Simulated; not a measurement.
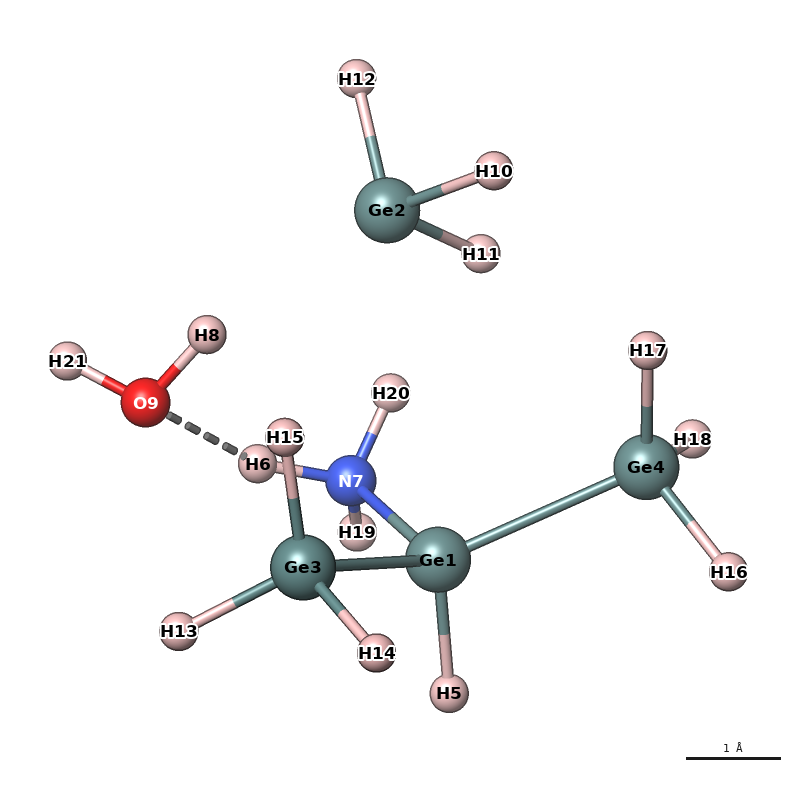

Broken lines mark hydrogen bonds. Computed geometry: PBE0-D4/def2-TZVP optimisation.

Tabulate the hydrogen bonds (donors O, N, F, S, Cl) with their geometry.

```json
{"D–H···A": "N7–H6···O9", "D–H (Å)": "1.04", "H···A (Å)": "1.74", "angle (°)": "151", "kind": "intermolecular"}
```

The PBE0-D4/def2-TZVP run behind this (21 atoms in its input) needed 67 s (wall time) on one NVIDIA H100 GPU, with 11 threads of AMD EPYC 7R13. The host was shared with other jobs. The program was a development build.
